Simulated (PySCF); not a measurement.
NMR shielding calculation of C₇H₁₆S

The run: NMR shielding calculation of C₇H₁₆S. Method and program: GIAO PBE0/6-31G* NMR shielding, non-relativistic, gas phase (PySCF 2.14.0).

The geometry comes from this level: GFN2-xTB. Figures and captions count atoms from 1; the log counts them from 0 in places.

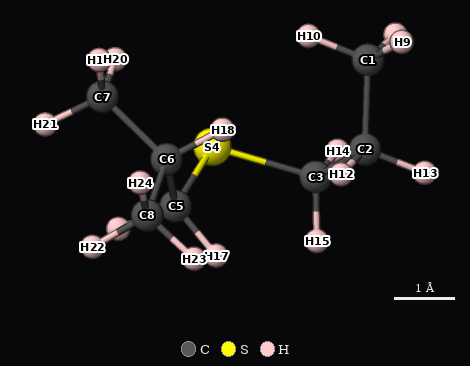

Figure 1. The input geometry (ball-and-stick view, seen at a tilt; atoms are numbered from 1 in the order of the input). Bond lengths as drawn: C–C 1.52 to 1.53 Å, C–H 1.09 to 1.10 Å and C–S 1.82 to 1.83 Å.

The input
```
{"job": {"xc": "PBE0", "basis": "6-31G*", "kind": "nmr", "pop": false}, "charge": 0, "multiplicity": 1}
C      2.563544     0.166319     1.110510
C      2.175873    -0.812111     0.010229
C      1.972343    -0.117814    -1.328171
S      0.638167     1.127023    -1.334883
C     -0.846960     0.075908    -1.159837
C     -1.421027     0.075562     0.255098
C     -1.953599     1.459775     0.611335
C     -2.525374    -0.974568     0.361716
H      2.666272    -0.349484     2.062252
H      1.803995     0.938212     1.211732
H      3.508743     0.649519     0.873572
H      1.262944    -1.342462     0.290622
H      2.963919    -1.560095    -0.114221
H      2.862584     0.446576    -1.605410
H      1.750011    -0.837547    -2.117811
H     -1.580642     0.474994    -1.861235
H     -0.564969    -0.927480    -1.477712
H     -0.623312    -0.180723     0.960243
H     -2.288230     1.486539     1.645599
H     -1.174659     2.207102     0.477244
H     -2.792272     1.719309    -0.031602
H     -3.323393    -0.758088    -0.345636
H     -2.139135    -1.969748     0.149727
H     -2.946560    -0.976954     1.364193
```

The first line tells a small driver script what to run in PySCF; the rest is the geometry in Å.

Command:
```bash
OMP_NUM_THREADS=1 python <driver script> task.json out
```

Output
```
coarse grid: 19152 points
cycle   1  E = -674.0871299869  dE =  5.503e-01  |g| = 4.726e-01  |ddm| = 4.140e+00
cycle   2  E = -674.0848789577  dE =  2.251e-03  |g| = 4.964e-01  |ddm| = 1.038e+00
cycle   3  E = -674.1504008795  dE = -6.552e-02  |g| = 3.767e-02  |ddm| = 5.251e-01
cycle   4  E = -674.1507112537  dE = -3.104e-04  |g| = 1.872e-02  |ddm| = 9.025e-02
cycle   5  E = -674.1508056985  dE = -9.444e-05  |g| = 4.793e-03  |ddm| = 2.923e-02
cycle   6  E = -674.1508111671  dE = -5.469e-06  |g| = 1.101e-03  |ddm| = 5.829e-03
final grid: 176160 points
cycle   7  E = -674.0712361195  dE = -5.063e-05  |g| = 1.201e-02  |ddm| = 3.371e-02
cycle   8  E = -674.0712181084  dE =  1.801e-05  |g| = 1.464e-02  |ddm| = 2.740e-02
cycle   9  E = -674.0712753079  dE = -5.720e-05  |g| = 8.494e-04  |ddm| = 1.606e-02
cycle  10  E = -674.0712754909  dE = -1.830e-07  |g| = 2.372e-04  |ddm| = 1.376e-03
cycle  11  E = -674.0712755046  dE = -1.366e-08  |g| = 4.751e-05  |ddm| = 2.457e-04
cycle  12  E = -674.0712755051  dE = -5.648e-10  |g| = 1.392e-05  |ddm| = 8.323e-05
```

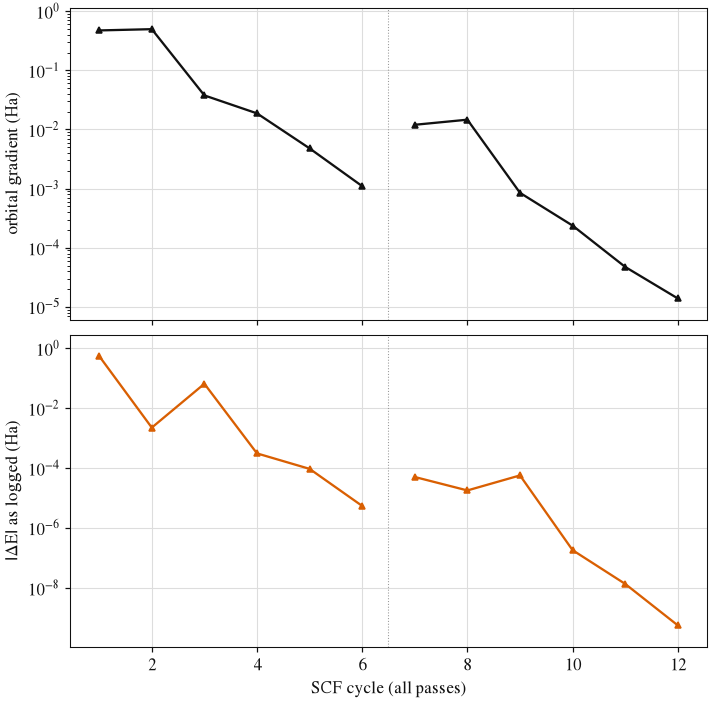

Figure 2. Convergence of the self-consistent field: orbital gradient and size of the energy change against the SCF cycle. The dotted line marks the change from a coarse to the final integration grid. The first 6 cycles use a coarse grid, the final grid takes over at cycle 7, and the field converges after 12 cycles in all.

```
converged SCF energy = -674.0712755051

GIAO shielding tensors (ppm)
atom      isotropic    diamagn.    paramagn.     s11        s22        s33       span
  0 C      183.954     247.801     -63.847    171.939    184.295    195.628     23.688
  1 C      173.274     244.758     -71.484    165.975    172.214    181.634     15.659
  2 C      155.286     247.421     -92.136    142.740    153.225    169.892     27.152
  3 S      591.750    1056.067    -464.317    472.300    507.839    795.112    322.811
  4 C      151.254     249.581     -98.327    127.158    153.959    172.644     45.485
  5 C      161.601     241.803     -80.202    145.862    162.297    176.645     30.783
  6 C      174.696     248.531     -73.835    162.455    167.450    194.183     31.729
  7 C      173.187     247.913     -74.725    158.536    165.460    195.566     37.030
  8 H       31.513      29.918       1.595     27.385     28.694     38.460     11.075
  9 H       30.308      29.633       0.675     24.922     31.634     34.366      9.444
 10 H       31.835      30.460       1.375     27.595     29.025     38.886     11.291
 11 H       30.835      31.389      -0.554     26.595     30.856     35.055      8.459
 12 H       30.662      30.580       0.081     25.498     28.774     37.714     12.216
 13 H       30.180      30.874      -0.694     24.441     28.614     37.484     13.043
 14 H       29.467      30.442      -0.976     23.447     29.215     35.737     12.290
 15 H       30.007      32.162      -2.155     24.360     30.336     35.325     10.965
 16 H       30.206      32.559      -2.354     25.154     31.617     33.847      8.693
 17 H       30.492      31.678      -1.186     25.906     30.022     35.549      9.644
 18 H       31.365      30.470       0.895     27.446     28.574     38.076     10.630
 19 H       30.469      30.052       0.416     24.931     31.805     34.670      9.739
 20 H       32.014      31.300       0.714     28.835     29.383     37.825      8.990
 21 H       31.731      30.752       0.979     28.429     29.507     37.258      8.829
 22 H       31.307      30.444       0.863     26.665     30.044     37.211     10.546
 23 H       31.227      30.130       1.097     26.833     28.851     37.996     11.164
```

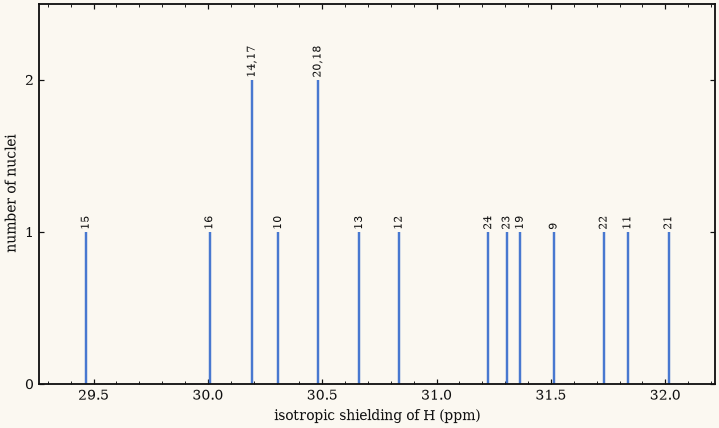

Figure 3. Isotropic shieldings of the hydrogen nuclei in this fixed geometry, labelled by atom number; shielding grows to the right, so chemical shift grows to the left. The least shielded is H15 (29.5 ppm), the most shielded H21 (32.0 ppm).

Summary

- outcome: converged
- total energy: −674.071276 hartree
- HOMO: −6.04 eV
- LUMO: 1.62 eV
- dipole moment: 1.80 D
- isotropic shielding, C: 151.3 to 184.0 ppm
- isotropic shielding, S: 591.8 ppm
- isotropic shielding, H: 29.5 to 32.0 ppm
- hardware: 1 CPU thread, shared host
- wall time: 33 s
- peak memory: 0.92 GiB

Hardware: one thread of Arm Neoverse N1. The machine was shared with other jobs.
